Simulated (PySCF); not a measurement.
## Run report: C₂H₁₀OPSi (charge +1), excited-state calculation

C₂H₁₀OPSi, charge +1, SMILES CCO[SiH2][PH3+], computed with TDA B97-2/cc-pVDZ, vertical, IEF-PCM dimethylsulfoxide (non-equilibrium linear response), core orbitals frozen in the response (PySCF 2.14.0).

The geometry comes from this level: GFN2-xTB. It belongs to a series of runs on one base structure; here: solvent dimethylsulfoxide; B97-2/cc-pVDZ; 12 states, TDA.

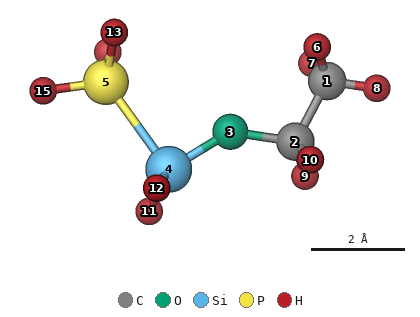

The input geometry (ball-and-stick view, seen at a tilt; atoms are numbered from 1 in the order of the input).

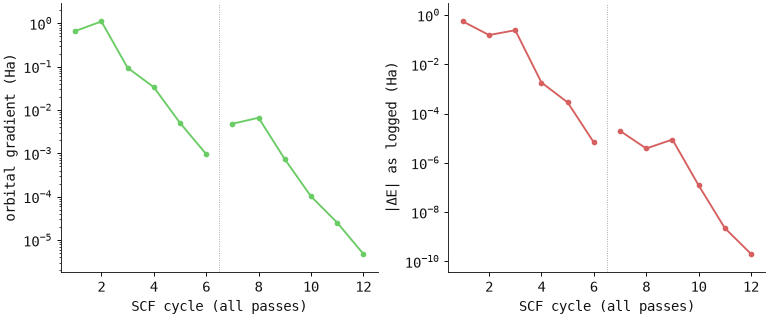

Convergence of the self-consistent field: orbital gradient and size of the energy change against the SCF cycle. The dotted line marks the change from a coarse to the final integration grid. The first 6 cycles use a coarse grid, the final grid takes over at cycle 7, and the field converges after 12 cycles in all.

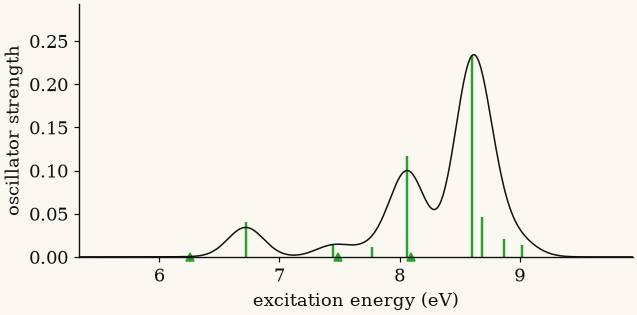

Computed excitations as sticks (degenerate states added up, dark ones marked on the axis), with a Gaussian envelope of 0.35 eV full width at half maximum, scaled to the tallest. Of the 12 states the lowest lies at 6.25 eV (f = 0.000); the strongest line is at 8.60 eV, or 144 nm (f = 0.234, summed over 2 states that lie within 0.004 eV).

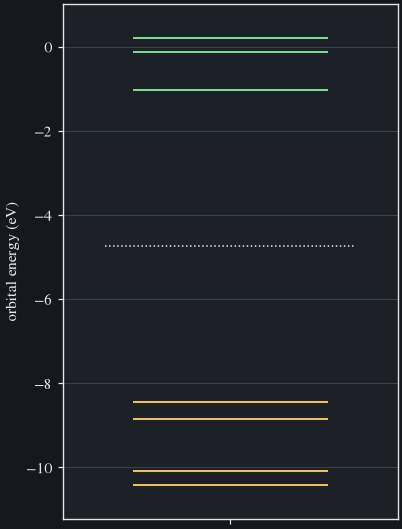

Orbital energies near the frontier; the dotted line parts filled from empty levels, and levels within 0.02 eV of each other stand side by side. Highest filled −8.45 eV, lowest empty −1.02 eV, 7.43 eV apart.

These pictures come from the run below.

Input file
```
{"job": {"kind": "uv", "xc": "B97-2", "basis": "cc-pVDZ", "solvent": "dimethylsulfoxide", "nstates": 12, "ntriplets": 2, "tda": true}, "charge": 1, "multiplicity": 1}
C     -2.338960     0.608945     0.115328
C     -1.552405    -0.686516     0.149498
O     -0.166008    -0.393158    -0.011420
Si     1.226225    -1.146632    -0.085667
P      2.436856     0.845995    -0.371906
H     -2.195020     1.117350    -0.834267
H     -2.024667     1.266969     0.921021
H     -3.395512     0.390611     0.236315
H     -1.687335    -1.201523     1.103569
H     -1.859998    -1.352901    -0.659794
H      1.737802    -1.695823     1.164629
H      1.495032    -1.901259    -1.304214
H      2.155210     1.626873    -1.471121
H      2.362430     1.802041     0.616905
H      3.801935     0.727017    -0.497307
```

The first line tells a small driver script what to run in PySCF; the rest is the geometry in Å.

Launched with:
```bash
OMP_NUM_THREADS=1 python <driver script> task.json out
```

What the program printed
```
coarse grid: 12712 points
cycle   1  E = -788.0179993067  dE =  5.481e-01  |g| = 6.627e-01  |ddm| = 6.675e+00
cycle   2  E = -787.8643627186  dE =  1.536e-01  |g| = 1.104e+00  |ddm| = 2.447e+00
cycle   3  E = -788.1058420564  dE = -2.415e-01  |g| = 9.432e-02  |ddm| = 1.449e+00
cycle   4  E = -788.1076560588  dE = -1.814e-03  |g| = 3.369e-02  |ddm| = 2.142e-01
cycle   5  E = -788.1079392932  dE = -2.832e-04  |g| = 5.061e-03  |ddm| = 6.557e-02
cycle   6  E = -788.1079459895  dE = -6.696e-06  |g| = 9.666e-04  |ddm| = 1.483e-02
final grid: 111200 points
cycle   7  E = -788.1229228690  dE = -1.980e-05  |g| = 4.823e-03  |ddm| = 4.507e-02
cycle   8  E = -788.1229190555  dE =  3.813e-06  |g| = 6.645e-03  |ddm| = 1.609e-02
cycle   9  E = -788.1229278662  dE = -8.811e-06  |g| = 7.404e-04  |ddm| = 8.928e-03
cycle  10  E = -788.1229279882  dE = -1.220e-07  |g| = 1.026e-04  |ddm| = 1.313e-03
cycle  11  E = -788.1229279904  dE = -2.240e-09  |g| = 2.548e-05  |ddm| = 2.280e-04
cycle  12  E = -788.1229279906  dE = -2.012e-10  |g| = 4.836e-06  |ddm| = 8.768e-05
converged SCF energy = -788.1229279906

Static polarisability (au): isotropic 88.020, principal 78.412 87.655 97.993

Singlet excitations
state   eV       nm        f      main configurations
  1   6.2515    198.3   0.00019   H->L 0.98
  2   6.7191    184.5   0.04079   H-1->L 0.98
  3   7.4487    166.5   0.01465   H->L+1 0.98
  4   7.4853    165.6   0.00145   H->L+2 0.97
  5   7.7693    159.6   0.01128   H-1->L+1 0.97
  6   8.0648    153.7   0.11664   H-1->L+2 0.93
  7   8.0971    153.1   0.00097   H-2->L 0.93
  8   8.5995    144.2   0.19545   H-3->L 0.74, H->L+4 0.13
  9   8.5998    144.2   0.03872   H->L+4 0.75, H-3->L 0.13
 10   8.6847    142.8   0.04635   H->L+3 0.89
 11   8.8675    139.8   0.02123   H-4->L 0.96
 12   9.0201    137.5   0.01334   H-5->L 0.92

Triplet excitations (Tamm-Dancoff, eV): 6.1143 6.3934
```

Summary

| quantity | value |
| --- | --- |
| outcome | converged |
| total energy | −788.122928 hartree |
| HOMO | −8.45 eV |
| LUMO | −1.02 eV |
| mean polarisability | 88.02 a.u. |
| lowest singlet excitation | 6.25 eV |
| hardware | 1 CPU thread, shared host |
| wall time | 15 s |
| peak memory | 0.69 GiB |

Notes

Settings chosen away from the usual ones: solvent dimethylsulfoxide; B97-2/cc-pVDZ; 12 states, TDA.

Hardware used: one thread of Arm Neoverse V2. The machine was shared with other jobs.
